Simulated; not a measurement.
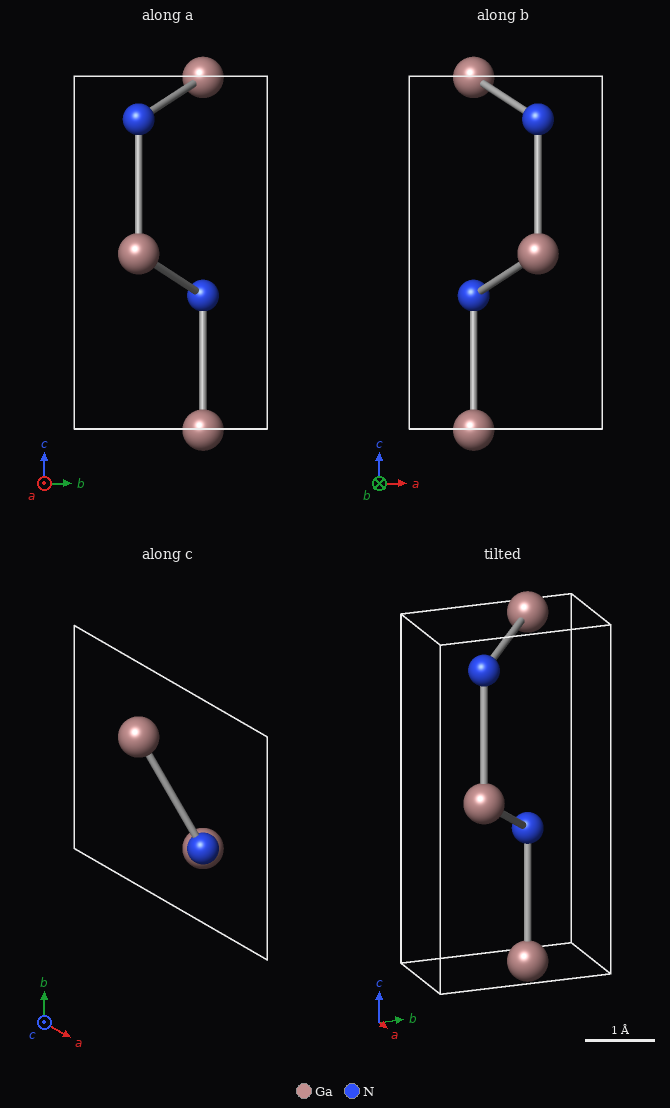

Shown here is a ball-and-stick view of the crystal, taken along the a axis, along the b axis, along the c axis and slightly off an axis. One conventional unit cell is framed, with atoms on its boundary repeated.

Lattice parameters: a = 3.2468 Å, b = 3.2468 Å, c = 5.1348 Å, α = 90.000°, β = 90.000°, γ = 120.000°.

**Write down what is shown as a CIF with its space group and independent sites, with free fractional coordinates to two decimals.**

```cif
data_structure
_symmetry_space_group_name_H-M 'P 63 m c'
_symmetry_Int_Tables_number 186
_cell_length_a 3.2468
_cell_length_b 3.2468
_cell_length_c 5.1348
_cell_angle_alpha 90.000
_cell_angle_beta 90.000
_cell_angle_gamma 120.000
_cell_volume 46.88
loop_
_atom_site_label
_atom_site_type_symbol
_atom_site_symmetry_multiplicity
_atom_site_Wyckoff_symbol
_atom_site_fract_x
_atom_site_fract_y
_atom_site_fract_z
_atom_site_occupancy
Ga1 Ga 2 b 0.3333 0.6667 0.00 1
N1 N 2 b 0.3333 0.6667 0.38 1
```

Its origin is a structure type filled with these elements by a generator (whether the compound takes this form wasn't checked). The cell was then strained or its atoms displaced on purpose. It went into a calculation with the program.

Cost: the run behind this (4 atoms in its input) took 1.9 min of wall time on 2 threads of AMD EPYC 7R13 (Zen 3), with a peak memory of 1.6 GiB. Launch command: `dft run input.yaml --threads 2 --pin off --max-ram 20275MiB --backend cpu --events-out ev --progress --plain --runs-dir out`. The host was shared with other jobs. The program was a development build.
